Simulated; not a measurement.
# What a change does: single-point calculation on SiAsNH6

System: SiAsNH6.
Method of run A: RKS SPW92 (LDA)/def2-TZVPP.

The geometry comes from this level: PBE0-D4/def2-TZVP. Text and figures count atoms from 1; the logs count them from 0 in places.

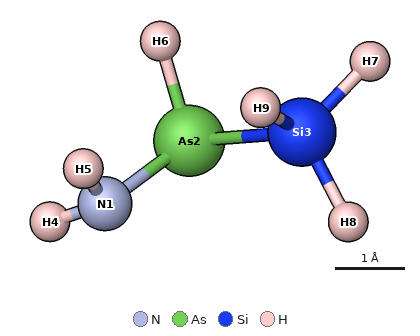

**Figure 1.** The structure as given in the input (ball-and-stick view, seen at a tilt; atoms are numbered from 1 in the order of the input).

## The input, run A
```yaml
crystal:
  periodic: [false, false, false]
  atoms:
    - {symbol: N, position_ang: [-1.101086, 0.718983, -1.145642]}
    - {symbol: As, position_ang: [0.735085, 0.438144, -0.988942]}
    - {symbol: Si, position_ang: [0.557260, -1.064698, 0.828624]}
    - {symbol: H, position_ang: [-1.303717, 1.291361, -1.954264]}
    - {symbol: H, position_ang: [-1.525332, 1.144265, -0.332311]}
    - {symbol: H, position_ang: [1.144072, 1.592639, -0.059758]}
    - {symbol: H, position_ang: [1.889510, -1.194007, 1.477890]}
    - {symbol: H, position_ang: [0.123928, -2.393315, 0.326652]}
    - {symbol: H, position_ang: [-0.431220, -0.579672, 1.830649]}
basis:
  gaussian: {orbitals: def2-TZVPP}
hamiltonian: {xc: lda}
output: {orbitals: {seedname: orbitals}}
```

Hardware: 4 CPU threads, shared host.

## Output (run A)
```
Functional definition: SPW92
  exchange = slater_x
  correlation = pw_c
1170 factors; their error is unknown
mean field evaluation 1: about -70163.0800 eV, gradient 7.3e1 eV
mean field evaluation 2: about -70098.9348 eV, gradient 1.5e2 eV
mean field evaluation 4: about -70172.6315 eV, gradient 1.2e1 eV
mean field evaluation 8: about -70173.0691 eV, gradient 3.2e-1 eV
mean field evaluation 16: about -70173.0442 eV, gradient 3.9e-4 eV
mean field -70173.04416635 eV, -2578.8118081157 hartree, gradient 2.7e-5 eV, S^2 0.000000; 0 other end points of the search recorded, 0 dependent functions left out
reference -70173.04420459 eV, -2578.8118095211 hartree; 30, 30 occupied and 175, 175 virtual orbitals, 1170 factors
Total energy: -70173.04420459 eV, -2578.8118095211 hartree
```

The input of run B differs as follows (lines with − go, lines with + come):
```diff
-hamiltonian: {xc: lda}
+hamiltonian: {xc: hse06, dispersion: d4}
```

Predict how the results change.

The total energies belong to different models, so their difference says nothing on which is more stable or more accurate. The HOMO goes from −6.08 to −6.74 eV. The LUMO goes from −1.36 to −0.71 eV.

## Output (run B)
```
Functional definition: HSE06
  parameter a = 0.25
  parameter omega = 0.11/bohr
  exchange = pbe_x - a*pbe_x_sr(omega) + a*exact_x_sr(omega)
  correlation = pbe_c
1223 factors; their error is unknown
112 factors; integrals over basis functions are off by at most 7.3e-7 eV
mean field evaluation 1: about -70288.3383 eV, gradient 5.7e1 eV
mean field evaluation 2: about -70270.8398 eV, gradient 9.8e1 eV
mean field evaluation 4: about -70294.5228 eV, gradient 4.1e0 eV
mean field evaluation 8: about -70294.8382 eV, gradient 4.1e-1 eV
mean field evaluation 16: about -70294.8383 eV, gradient 5.1e-5 eV
mean field -70294.83828166 eV, -2583.2876592982 hartree, gradient 5.1e-5 eV, S^2 0.000000; 0 other end points of the search recorded, 0 dependent functions left out
reference -70294.83832271 eV, -2583.2876608067 hartree; 30, 30 occupied and 175, 175 virtual orbitals, 1223 factors
Total energy: -70294.98553182 eV, -2583.2930706418 hartree
```

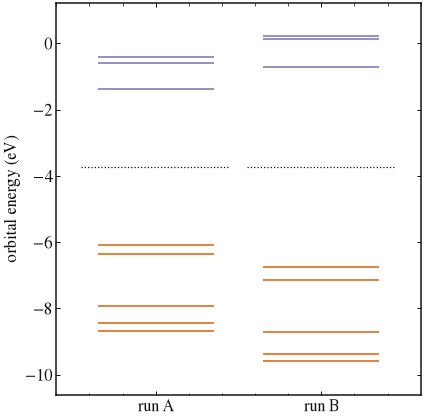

**Figure 2.** The five highest filled and three lowest empty orbital energies of the two runs; the dotted lines part filled from empty levels. The HOMO–LUMO gap is 4.72 eV in run A and 6.03 eV in run B.

## The two runs side by side

| quantity | run A | run B |
| --- | --- | --- |
| outcome | converged | converged |
| total energy (hartree) | −2578.811810 | −2583.293071 |
| HOMO (eV) | −6.08 | −6.74 |
| LUMO (eV) | −1.36 | −0.71 |
| basis functions | 205 | 205 |
| wall time (shared host) | 0.7 s | 1.8 s |

Hardware used for the timed run behind this: 2 threads of Arm Neoverse V1. The machine was shared, and the program was a development build.
